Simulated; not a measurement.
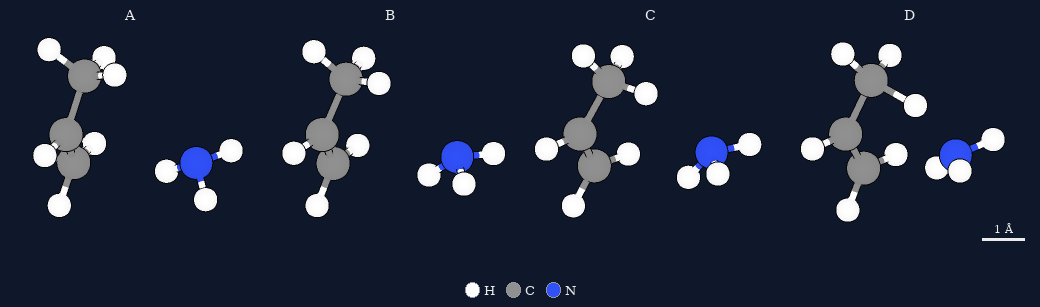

4 geometries from one relaxation of C₃H₉N (started from a transition state, displaced along its imaginary mode), in shuffled order. The picture is a ball-and-stick view, seen at a tilt.

Method: RKS PBE0-D4/def2-TZVP. Settings: force threshold 0.005 eV/Å; at most 200 steps.

Q: Order the frames from highest to lowest energy.

A: D, C, B, A. They are steps 0, 3, 6, 22, at +5.672 eV, +0.184 eV, +0.040 eV relative to the last. Over 21 accepted moves (22 points after the start) the energy falls by 5.672 eV. Largest force component: 39 eV/Å at the start, 0.0023 eV/Å at the end. The line search rejected the trial step at point 13 of the run, counted from 0. The forces were under the threshold at step 16 (counted from 0), but the run went on from there. An H atom moves most after the best rigid fit: 0.92 Å. By element the largest moves are H 0.92 Å, N 0.73 Å, C 0.32 Å. Among the contacts that change: H–N 1.536 → 2.871 Å, H–N 0.709 → 1.015 Å, C–H 1.320 → 1.094 Å, C–H 1.110 → 1.086 Å. Bond angles that change, for instance: H–C–C 93.1° → 110.2°, H–C–H 121.9° → 107.2°, H–N–H 121.0° → 107.1°. Among other motions, groups turn about C–C by about 35°. The run took 48 s on 4 threads of Arm Neoverse V1, with other jobs on the host.
